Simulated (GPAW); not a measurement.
# Screening of a field by 1T-PdS2 monolayer, part 2 of 2

Aim: the dipole that a field along the normal induces in 1T-PdS2 monolayer.

GPAW 26.7.0; GPAW, PAW setups; layer in a repeated cell with vacuum, relaxation of atoms and in-plane cell (the session's first sound run).

So far. Step 9 (Field on): The dipole is now 0.0545 e Å, against -1.7e-4 in the run without a field.

### 10. Field on

Level of this step: GPAW, PAW setups; slab in vacuum (GPAW).

Contents of run.py:

```python
import json
import numpy as np
from ase import Atoms
from gpaw import GPAW, PW
from gpaw.external import ConstantElectricField

slab = Atoms(
    ['S', 'Pd', 'S'],
    positions=[
        [1.77683, 1.02586, 9.00000],
        [-0.00000, -0.00000, 10.24574],
        [-0.00000, 2.05171, 11.49148]],
    cell=[[3.55367, 0.0, 0.0], [-1.77683, 3.07757, 0.0], [0.0, 0.0, 20.4915]],
    pbc=[True, True, False])

slab.calc = GPAW(mode=PW(400), xc='PBE', kpts={'size': (9, 9, 1), 'gamma': True},
                 occupations={'name': 'fermi-dirac', 'width': 0.05}, nbands='160%',
                 convergence={'density': 1e-05}, maxiter=200,
                 poissonsolver={'dipolelayer': 'xy'},
                 external=ConstantElectricField(0.3, [0, 0, 1]),
                 symmetry={'tolerance': 1e-3}, txt='slab.txt')
result = {}
energy = slab.get_potential_energy()
fermi = slab.calc.get_fermi_level()
v = slab.calc.get_electrostatic_potential().mean((0, 1)) - fermi
n = slab.calc.get_pseudo_density().mean((0, 1))
L = slab.cell[2, 2]
z = np.arange(len(v)) * L / len(v)
low, high = slab.positions[:, 2].min(), slab.positions[:, 2].max()
below, above = np.interp([low - 6.8, high + 6.8], z, v)
slopes = [np.interp(x, z, np.gradient(v, z)) for x in (low - 6.8, high + 6.8)]
eps = np.array([[slab.calc.get_eigenvalues(k, s) for k in range(len(slab.calc.get_ibz_k_points()))]
                for s in range(slab.calc.get_number_of_spins())]) - fermi
top, bottom = eps[eps < 0].max(), eps[eps > 0].min()
dipole = slab.get_dipole_moment()[2]
print(f'energy {energy:.4f} eV, Fermi level {fermi:.4f} eV, dipole {dipole:.5f} e A')
print(f'potential 6.8 A off the faces, from the Fermi level: lower {below:.4f} eV, upper {above:.4f} eV')
print(f'slope of the potential there: lower {slopes[0]:.5f}, upper {slopes[1]:.5f} eV/A')
print(f'nearest levels on the mesh: {top:.4f} and {bottom:.4f} eV')
print('magnetic moment', round(slab.get_magnetic_moment(), 3))
result.update(energy=energy, fermi=fermi, dipole=dipole, below=below, above=above, slopes=slopes, edges=[top, bottom],
              z=z.tolist(), v=v.tolist(), n=n.tolist(), positions=slab.positions.tolist(),
              forces=slab.get_forces(apply_constraint=False).tolist(), moments=slab.get_magnetic_moments().tolist())
json.dump(result, open('result.json', 'w'))
```

Launch:

```console
OMP_NUM_THREADS=1 OPENBLAS_NUM_THREADS=1 python run.py
```

Output:

```text
energy -12.5188 eV, Fermi level -2.7548 eV, dipole 0.08180 e A
potential 6.8 A off the faces, from the Fermi level: lower 6.4109 eV, upper 5.0575 eV
slope of the potential there: lower -0.00003, upper 0.00002 eV/A
nearest levels on the mesh: -0.6220 and 0.6072 eV
magnetic moment 0.0
```

It took 2 min on 1 thread of Arm Neoverse V2, shared host; peak memory 0.27 GiB.

The dipole is now 0.0818 e Å, against -1.7e-4 in the run without a field.

### 11. The series

The members are put on one axis.

This step: induced dipole against applied field (GPAW 26.7.0).

The dipole along the normal by field:

```csv
field (V/Å),dipole along the normal (e·Å)
-0.200,-0.0545
-0.100,-0.0273
-0.050,-0.0136
0.000,-1.7e-4
0.050,0.0136
0.100,0.0273
0.200,0.0545
0.300,0.0818
```

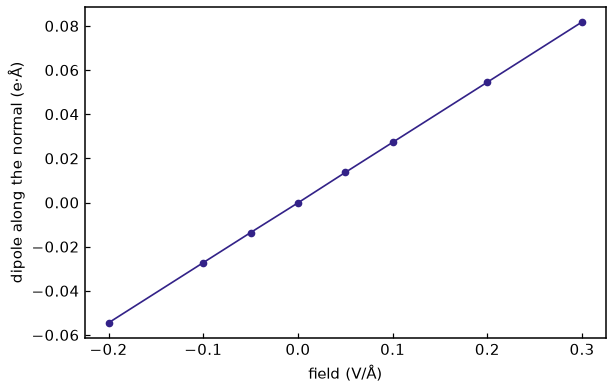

Dipole along the normal, plotted against field.

### 12. A changed run

One more run, with changed settings.

This step: GPAW, PAW setups; slab in vacuum (GPAW 26.7.0).

Changes to run.py since step 10:

```diff
@@ -4,3 +4,2 @@
 from gpaw import GPAW, PW
-from gpaw.external import ConstantElectricField
 
@@ -15,7 +14,6 @@
 
-slab.calc = GPAW(mode=PW(400), xc='PBE', kpts={'size': (9, 9, 1), 'gamma': True},
+slab.calc = GPAW(mode=PW(400), xc='PBE', kpts={'size': (1, 1, 1), 'gamma': True},
                  occupations={'name': 'fermi-dirac', 'width': 0.05}, nbands='160%',
-                 convergence={'density': 1e-05}, maxiter=200,
+                 convergence={'density': 1e-05}, maxiter=75,
                  poissonsolver={'dipolelayer': 'xy'},
-                 external=ConstantElectricField(0.3, [0, 0, 1]),
                  symmetry={'tolerance': 1e-3}, txt='slab.txt')
```

Output:

```text
energy -7.7411 eV, Fermi level -2.8954 eV, dipole -0.00017 e A
potential 6.8 A off the faces, from the Fermi level: lower 6.2191 eV, upper 6.2222 eV
slope of the potential there: lower -0.00003, upper 0.00003 eV/A
nearest levels on the mesh: -1.1491 and 1.1492 eV
magnetic moment 0.0
```

The job ended after 3.7 s (1 thread; peak memory 0.16 GiB).

The run finished. A setting was moved off its sound value on purpose, so it serves as a test and not as the result.

The fault put into the input: one k-point (kpts = [1, 1]).

Side by side:

```csv
quantity,this run,sound run,difference
upper work function (eV),6.2222,5.7302,0.492
lower work function (eV),6.2191,5.7271,0.492
upper ionisation energy (eV),7.3712,6.3520,1.02
```

One result that differs is the upper ionisation energy, 7.37 eV against 6.35 eV.

### 13. Summary of results

| Property | Result |
| --- | --- |
| work function, both faces (Fermi level placed in the gap by the smearing) | 5.73 eV |
| ionisation energy from the upper face (highest filled level on the mesh) | 6.35 eV |
| electron affinity from the upper face (lowest empty Kohn-Sham level on the mesh) | 5.12 eV |
| dipole along the normal | -1.7e-4 e Å |
| induced dipole per field | 0.273 e Å per V/Å |
| out-of-plane polarisability per area, α/(ε0 A) | 4.51 Å |

What this shows: The field induces 0.273 e Å per V/Å, a polarisable thickness α/(ε0 A) of 4.51 Å beside 2.49 Å between the outermost nuclei. A perfect conductor would give the distance between its two image planes; a dielectric of thickness t gives t(1 - 1/ε). The levels nearest the Fermi level on the mesh lie 1.23 eV apart, so the slab is gapped there: the smearing puts the Fermi level inside the gap, and from either face the ionisation energy is the work function plus 0.62 eV. Both are Kohn-Sham levels on the mesh, and semilocal gaps are too small, so the affinity tends to come out too large and the ionisation energy too small. The induced dipole is linear in the field over this range. The layer's cell and atoms come from the relaxation; spin-orbit coupling and temperature are left out.

[Logs are printed without paths, hosts, clocks, repeated set-up lines and the standing remarks that a program may print on its own settings, such as how far it seeks lower states.]

[Hosts, paths, dates, database ids (printed as entryN), source tags and the programs' standing remarks are cut or masked in the printed files.]
